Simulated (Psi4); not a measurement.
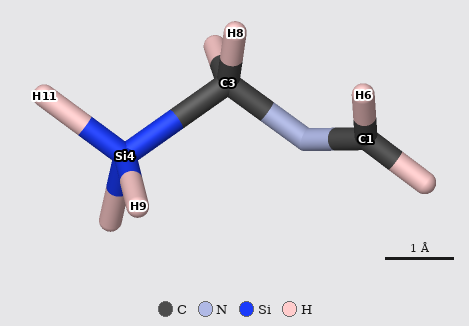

Fig. 1: The input geometry (stick view, seen at a tilt; atoms are numbered from 1 in the order of the input). Bond lengths as drawn: C–H 1.09 to 1.10 Å, C–N 1.26 to 1.44 Å, C–Si 1.89 Å and H–Si 1.48 to 1.49 Å.

# C2H7NSi: excited-state calculation

The run: excited-state calculation of C2H7NSi, SMILES C=NC[SiH3]. Method and program: TDA (PBE)/cc-pVTZ, RKS (Psi4 1.11).

The geometry comes from this level: PBE0-D4/def2-TZVP.

### The input (job.inp)
```python
memory 1600 mb

molecule m {
  0 1
  C     -0.639400     1.869300     0.363900
  N     -0.998600     0.713100     0.018000
  C     -0.299000    -0.417000     0.562600
  Si     0.706300    -1.257400    -0.802700
  H     -1.145900     2.733500    -0.063200
  H      0.166900     2.059000     1.086600
  H     -1.029900    -1.151400     0.917900
  H      0.365200    -0.161700     1.404500
  H      1.729600    -0.311300    -1.319900
  H     -0.179800    -1.683000    -1.914500
  H      1.389900    -2.450100    -0.232400
  symmetry c1
}

set basis cc-pVTZ
set puream true
set scf_type df
set dft_radial_points 75
set dft_spherical_points 302
set save_jk true

from psi4.driver.procrouting.response.scf_response import tdscf_excitations
e, wfn = energy("pbe", return_wfn=True)
states = tdscf_excitations(wfn, states=4, tda=True)
```

Launched with:
```bash
psi4 job.inp job.out -n 1
```

### Output
```
Psi4 1.11 release

   => Loading Basis Set <=

    Name: CC-PVTZ
    Role: ORBITAL
    Keyword: BASIS

         ---------------------------------------------------------
                                   SCF
                              RKS Reference
                        1 Threads,   1525 MiB Core
         ---------------------------------------------------------

  ==> Geometry <==

    Molecular point group: c1
    Full point group: C1

    Geometry (in Angstrom), charge = 0, multiplicity = 1:

       Center              X                  Y                   Z               Mass
    ------------   -----------------  -----------------  -----------------  -----------------
         C           -0.582194029229     1.988935425956     0.517374427885    12.000000000000
         N           -0.941394029229     0.832735425956     0.171474427885    14.003074004430
         C           -0.241794029229    -0.297364574044     0.716074427885    12.000000000000
         SI           0.763505970771    -1.137764574044    -0.649225572115    27.976926534650
         H           -1.088694029229     2.853135425956     0.090274427885     1.007825032230
         H            0.224105970771     2.178635425956     1.240074427885     1.007825032230
         H           -0.972694029229    -1.031764574044     1.071374427885     1.007825032230
         H            0.422405970771    -0.042064574044     1.557974427885     1.007825032230
         H            1.786805970771    -0.191664574044    -1.166425572115     1.007825032230
         H           -0.122594029229    -1.563364574044    -1.761025572115     1.007825032230
         H            1.447105970771    -2.330464574044    -0.078925572115     1.007825032230

  Running in c1 symmetry.

  Rotational constants: A =      0.57425  B =      0.09904  C =      0.09454 [cm^-1]
  Rotational constants: A =  17215.67150  B =   2969.10421  C =   2834.33753 [MHz]
  Nuclear repulsion =  156.461324267341780

  Charge       = 0
  Multiplicity = 1
  Electrons    = 40
  Nalpha       = 20
  Nbeta        = 20

  ==> Algorithm <==

  SCF Algorithm Type is DF.
  DIIS enabled.
  MOM disabled.
  Fractional occupation disabled.
  Guess Type is SAD.
  Energy threshold   = 1.00e-06
  Density threshold  = 1.00e-06
  Integral threshold = 1.00e-12

  ==> Primary Basis <==

  Basis Set: CC-PVTZ
    Blend: CC-PVTZ
    Number of shells: 84
    Number of basis functions: 222
    Number of Cartesian functions: 249
    Spherical Harmonics?: true
    Max angular momentum: 3

  ==> DFT Potential <==

   => LibXC <=

    Version 7.1.2

   => Composite Functional: PBE <=

    PBE GGA Exchange-Correlation Functional

    Deriv               =              1
    GGA                 =           TRUE
    Meta                =          FALSE

    Exchange Hybrid     =          FALSE
    MP2 Hybrid          =          FALSE

   => Exchange Functionals <=

    1.0000     XC_GGA_X_PBE

   => Correlation Functionals <=

    1.0000     XC_GGA_C_PBE

   => LibXC Density Thresholds  <==

    XC_GGA_C_PBE:  1.00E-12
    XC_GGA_X_PBE:  1.00E-15

   => Molecular Quadrature <=

    Radial Scheme          =       TREUTLER
    Pruning Scheme         =           NONE
    Nuclear Scheme         =       TREUTLER

    Blocking Scheme        =         OCTREE
    BS radius alpha        =              1
    Pruning alpha          =              1
    Radial Points          =             75
    Spherical Points       =            302
    Total Points           =         237045
    Total Blocks           =           1809
    Max Points             =            256
    Max Functions          =            219
    Weights Tolerance      =       1.00E-15

   => Loading Basis Set <=

    Name: (CC-PVTZ AUX)
    Role: JKFIT
    Keyword: DF_BASIS_SCF

  ==> Integral Setup <==

  DFHelper Memory: AOs need 0.213 GiB; user supplied 0.213 GiB.
  SCF_SUBTYPE=INCORE selected. In-core MEM_DF algorithm will be used.
  Using in-core AOs.

  ==> MemDFJK: Density-Fitted J/K Matrices <==

    J tasked:                   Yes
    K tasked:                    No
    wK tasked:                   No
    Memory [MiB]:               218
    Algorithm:                 Core
    Schwarz Cutoff:           1E-12
    Mask sparsity (%):       3.7700
    Fitting Condition:        1E-10

   => Auxiliary Basis Set <=

  Basis Set: (CC-PVTZ AUX)
    Blend: CC-PVTZ-JKFIT
    Number of shells: 182
    Number of basis functions: 568
    Number of Cartesian functions: 678
    Spherical Harmonics?: true
    Max angular momentum: 4

  Cached 50.0% of DFT collocation blocks in 0.579 [GiB].

  Minimum eigenvalue in the overlap matrix is 1.1220295136E-03.
  Reciprocal condition number of the overlap matrix is 1.5599322633E-04.
    Using symmetric orthogonalization.

  ==> Pre-Iterations <==

  SCF Guess: Superposition of Atomic Densities via on-the-fly atomic UHF (no occupation information).

   -------------------------
    Irrep   Nso     Nmo
   -------------------------
     A        222     222
   -------------------------
    Total     222     222
   -------------------------

  ==> Iterations <==

                           Total Energy        Delta E     RMS |[F,P]|

   @DF-RKS iter SAD:  -423.81569382953512   -4.23816e+02   0.00000e+00
   @DF-RKS iter   1:  -423.90642151570728   -9.07277e-02   4.22010e-03 DIIS/ADIIS
   @DF-RKS iter   2:  -422.69490284966554    1.21152e+00   7.57407e-03 DIIS/ADIIS
   @DF-RKS iter   3:  -424.23255648389090   -1.53765e+00   2.30610e-03 DIIS/ADIIS
   @DF-RKS iter   4:  -424.32819608610907   -9.56396e-02   1.08120e-03 DIIS/ADIIS
   @DF-RKS iter   5:  -424.35238001593331   -2.41839e-02   2.53448e-04 DIIS/ADIIS
   @DF-RKS iter   6:  -424.35414232378656   -1.76231e-03   7.86252e-05 DIIS
   @DF-RKS iter   7:  -424.35430670090705   -1.64377e-04   2.51122e-05 DIIS
   @DF-RKS iter   8:  -424.35432122622933   -1.45253e-05   5.79574e-06 DIIS
   @DF-RKS iter   9:  -424.35432206246503   -8.36236e-07   1.07811e-06 DIIS
   @DF-RKS iter  10:  -424.35432209449721   -3.20322e-08   2.72259e-07 DIIS
  Energy and wave function converged.

  ==> Post-Iterations <==

   Electrons on quadrature grid:
      Ntotal   =   39.9999586281 ; deviation = -4.137e-05

    Orbital Energies [Eh]
    ---------------------

    Doubly Occupied:

       1A    -65.419635     2A    -13.995256     3A     -9.920104
       4A     -9.911151     5A     -5.050826     6A     -3.461463
       7A     -3.461248     8A     -3.461033     9A     -0.851345
      10A     -0.651453    11A     -0.530714    12A     -0.476774
      13A     -0.432628    14A     -0.424367    15A     -0.369805
      16A     -0.331445    17A     -0.305277    18A     -0.300212
      19A     -0.256205    20A     -0.219311

    Virtual:

      21A     -0.056067    22A      0.000411    23A      0.029470
      24A      0.029559    25A      0.042503    26A      0.054027
      27A      0.067655    28A      0.069058    29A      0.092137
      30A      0.113041    31A      0.159029    32A      0.175402
      33A      0.176950    34A      0.203221    35A      0.213740
      36A      0.239083    37A      0.246318    38A      0.268143
      39A      0.294380    40A      0.296086    41A      0.304574
      42A      0.322809    43A      0.351979    44A      0.367681
      45A      0.374962    46A      0.389612    47A      0.424062
      48A      0.428314    49A      0.446667    50A      0.460849
      51A      0.479409    52A      0.509214    53A      0.530319
      54A      0.543917    55A      0.557969    56A      0.580015
      57A      0.600838    58A      0.616599    59A      0.627030
      60A      0.675500    61A      0.714688    62A      0.732794
      63A      0.756922    64A      0.764352    65A      0.793406
      66A      0.814420    67A      0.835596    68A      0.872657
      69A      0.886815    70A      0.894955    71A      0.914809
      72A      0.927626    73A      0.948578    74A      0.975164
      75A      0.981348    76A      0.999126    77A      1.026962
      78A      1.049503    79A      1.070166    80A      1.097777
      81A      1.111984    82A      1.165200    83A      1.171364
      84A      1.182394    85A      1.215212    86A      1.224851
      87A      1.246536    88A      1.257752    89A      1.272260
      90A      1.308971    91A      1.324650    92A      1.349071
      93A      1.357929    94A      1.381417    95A      1.399824
      96A      1.403736    97A      1.424982    98A      1.455697
      99A      1.495274   100A      1.508171   101A      1.545911
     102A      1.565576   103A      1.585747   104A      1.679880
     105A      1.694129   106A      1.833324   107A      1.893579
     108A      2.018800   109A      2.152010   110A      2.226376
     111A      2.253148   112A      2.261947   113A      2.285342
     114A      2.317867   115A      2.387743   116A      2.433980
     117A      2.472377   118A      2.524366   119A      2.532646
     120A      2.578075   121A      2.635446   122A      2.699801
     123A      2.711335   124A      2.735608   125A      2.752058
     126A      2.794432   127A      2.813845   128A      2.820135
     129A      2.863445   130A      2.879287   131A      2.888787
     132A      2.909077   133A      2.939288   134A      2.956466
     135A      2.966427   136A      3.005547   137A      3.059536
     138A      3.077312   139A      3.096978   140A      3.126281
     141A      3.145491   142A      3.147734   143A      3.161389
     144A      3.208052   145A      3.243555   146A      3.265883
     147A      3.269548   148A      3.302177   149A      3.311313
     150A      3.320626   151A      3.352768   152A      3.366342
     153A      3.380328   154A      3.443514   155A      3.456174
     156A      3.475198   157A      3.500294   158A      3.511483
     159A      3.520762   160A      3.553007   161A      3.579683
     162A      3.609423   163A      3.624616   164A      3.653219
     165A      3.689022   166A      3.702715   167A      3.723327
     168A      3.756206   169A      3.776289   170A      3.803567
     171A      3.814321   172A      3.817312   173A      3.826521
     174A      3.858120   175A      3.874311   176A      3.907655
     177A      3.920136   178A      3.986443   179A      3.998935
     180A      4.011298   181A      4.041604   182A      4.068178
     183A      4.080775   184A      4.114179   185A      4.133090
     186A      4.146320   187A      4.180741   188A      4.230905
     189A      4.272527   190A      4.383519   191A      4.410353
     192A      4.554558   193A      4.573976   194A      4.576497
     195A      4.582265   196A      4.675325   197A      4.721256
     198A      4.732522   199A      4.766412   200A      4.797002
     201A      4.833552   202A      4.849366   203A      4.879190
     204A      4.923498   205A      4.992979   206A      5.021774
     207A      5.067998   208A      5.199489   209A      5.219636
     210A      5.244872   211A      5.350926   212A      5.390745
     213A      5.492072   214A      5.564555   215A      5.590685
     216A      5.749762   217A      5.855047   218A      5.946737
     219A      6.381418   220A     10.014043   221A     11.763727
     222A     13.520795

    Final Occupation by Irrep:
              A
    DOCC [    20 ]
    NA   [    20 ]
    NB   [    20 ]

  @DF-RKS Final Energy:  -424.35432209449721

   => Energetics <=

    Nuclear Repulsion Energy =            156.4613242673417801
    One-Electron Energy =                -892.8571772751615754
    Two-Electron Energy =                 352.9435719864337671
    DFT Exchange-Correlation Energy =     -40.9020410731111355
    Empirical Dispersion Energy =           0.0000000000000000
    VV10 Nonlocal Energy =                  0.0000000000000000
    Total Energy =                       -424.3543220944972063

Computation Completed

Properties will be evaluated at   0.000000,   0.000000,   0.000000 [a0]

Properties computed using the SCF density matrix

 Multipole Moments:

 ------------------------------------------------------------------------------------
     Multipole            Electronic (a.u.)      Nuclear  (a.u.)        Total (a.u.)
 ------------------------------------------------------------------------------------

 L = 1.  Multiply by 2.5417464519 to convert [e a0] to [Debye]
 Dipole X            :         -1.3589201            1.6097421            0.2508220
 Dipole Y            :          0.3053321           -0.1467995            0.1585326
 Dipole Z            :         -0.4368472            0.8790573            0.4422102
 Magnitude           :                                                    0.5325355

 ------------------------------------------------------------------------------------

	total time  =         20 seconds =       0.33 minutes

******************************************************************************************
**********                               WARNING                                **********
**********       The names of excited state variables changed between 1.5       **********
**********     and 1.6. For a quick solution, remove the symmetry specifier     **********
**********   from the variable name. For full details, see 'Notes on Psivars'   **********
**********                        in the documentation.                         **********
******************************************************************************************

         ---------------------------------------------------------
                         TDSCF excitation energies
         ---------------------------------------------------------

  ==> Options <==

     Residual threshold  : 1.0000e-04
     Initial guess       : denominators
     Reference           : RHF
     Solver type         : TDA (Davidson)

  ==> Requested Excitations <==

      4 singlet states with A symmetry

  ==> Seeking the lowest 4 singlet states with A symmetry

                         Generalized Davidson Solver

  ==> Options <==

    Max number of iterations        = 60
    Eigenvector tolerance           = 1.0000e-04
    Max number of expansion vectors = 800

  => Iterations <=
                           Max[D[value]]     Max[|R|]   # vectors
  DavidsonSolver iter   1:   2.49290e-01  7.39634e-02     16
  DavidsonSolver iter   2:   4.49743e-03  3.11428e-02     20
  DavidsonSolver iter   3:   1.42598e-03  9.84098e-03     24
  DavidsonSolver iter   4:   9.50093e-05  1.60746e-03     28
  DavidsonSolver iter   5:   1.89463e-06  1.55789e-04     32
  DavidsonSolver iter   6:   1.72845e-08  4.74802e-05     33      Converged

******************************************************************************************
**********                               WARNING                                **********
**********  Length-gauge rotatory strengths are **NOT** gauge-origin invariant  **********
******************************************************************************************

                                    Excitation Energy         Total Energy        Oscillator Strength             Rotatory Strength
     #   Sym: GS->ES (Trans)        au              eV              au          au (length)    au (velocity)    au (length)    au (velocity)
    ---- -------------------- --------------- --------------- --------------- --------------- --------------- --------------- ---------------
     1        A->A (1 A)       0.17780         4.83822        -424.17652       0.0017          0.0061          0.0165          0.0202
     2        A->A (1 A)       0.22257         6.05640        -424.13175       0.0076          0.0016         -0.0067          0.0034
     3        A->A (1 A)       0.23998         6.53007        -424.11435       0.2093          0.0441         -0.1139         -0.0339
     4        A->A (1 A)       0.24605         6.69541        -424.10827       0.0271          0.0054         -0.0456         -0.0250

Contributing excitations
Only contributions with abs(coeff) > 1.00e-01 will be printed:

Excited State    1 (1 A):   0.17780 au   256.26 nm f = 0.0017
  Sums of squares: Xssq =  1.000000e+00
     20a  ->  21a     0.995141 (99.031%)

Excited State    2 (1 A):   0.22257 au   204.72 nm f = 0.0076
  Sums of squares: Xssq =  1.000000e+00
     20a  ->  22a    -0.991183 (98.244%)

Excited State    3 (1 A):   0.23998 au   189.87 nm f = 0.2093
  Sums of squares: Xssq =  1.000000e+00
     15a  ->  21a    -0.136591 ( 1.866%)
     16a  ->  21a    -0.327407 (10.720%)
     17a  ->  21a    -0.150501 ( 2.265%)
     18a  ->  21a     0.308206 ( 9.499%)
     19a  ->  21a     0.820763 (67.365%)
     20a  ->  24a    -0.164051 ( 2.691%)

Excited State    4 (1 A):   0.24605 au   185.18 nm f = 0.0271
  Sums of squares: Xssq =  1.000000e+00
     16a  ->  21a    -0.138522 ( 1.919%)
     18a  ->  21a    -0.938544 (88.086%)
     19a  ->  21a     0.225572 ( 5.088%)
     20a  ->  24a    -0.166124 ( 2.760%)

******************************************************************************************
**********                               WARNING                                **********
**********       The names of excited state variables changed between 1.5       **********
**********     and 1.6. For a quick solution, remove the symmetry specifier     **********
**********   from the variable name. For full details, see 'Notes on Psivars'   **********
**********                        in the documentation.                         **********
******************************************************************************************

    Psi4 run time: 0:01:08.16
```

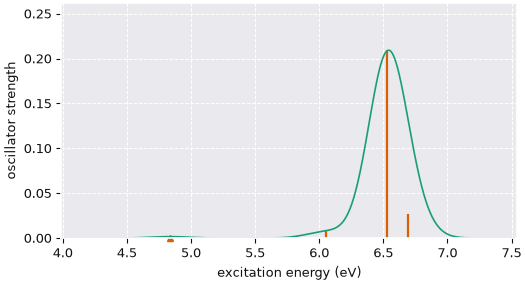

Fig. 2: Computed excitations as sticks (degenerate states added up, dark ones marked on the axis), with a Gaussian envelope of 0.35 eV full width at half maximum, scaled to the tallest. Of the 4 states the lowest lies at 4.84 eV (f = 0.002); the strongest line is at 6.53 eV, or 190 nm (f = 0.209).

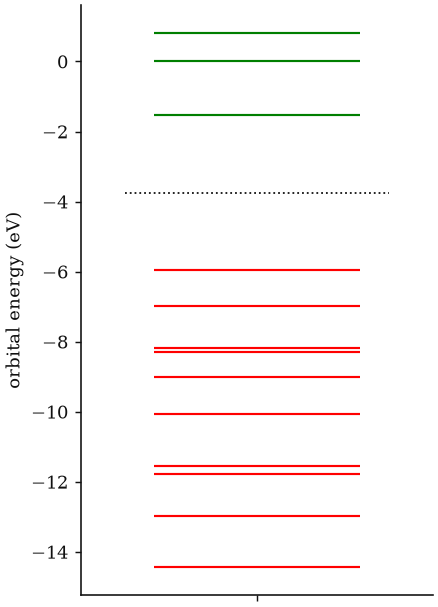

Fig. 3: Orbital energies near the frontier; the dotted line parts filled from empty levels, and levels within 0.02 eV of each other stand side by side. Highest filled −5.97 eV, lowest empty −1.53 eV, 4.44 eV apart.

### Key numbers

| quantity | value |
| --- | --- |
| outcome | converged |
| total energy | −424.354322 hartree |
| basis functions | 222 |
| HOMO | −5.97 eV |
| LUMO | −1.53 eV |
| dipole moment | 1.35 D |
| lowest excitation | 4.84 eV |
| hardware | 1 thread of Intel Xeon (Sapphire Rapids), 16 GiB of memory available, shared host |
| wall time | 69 s |
| peak memory | 1.1 GiB |
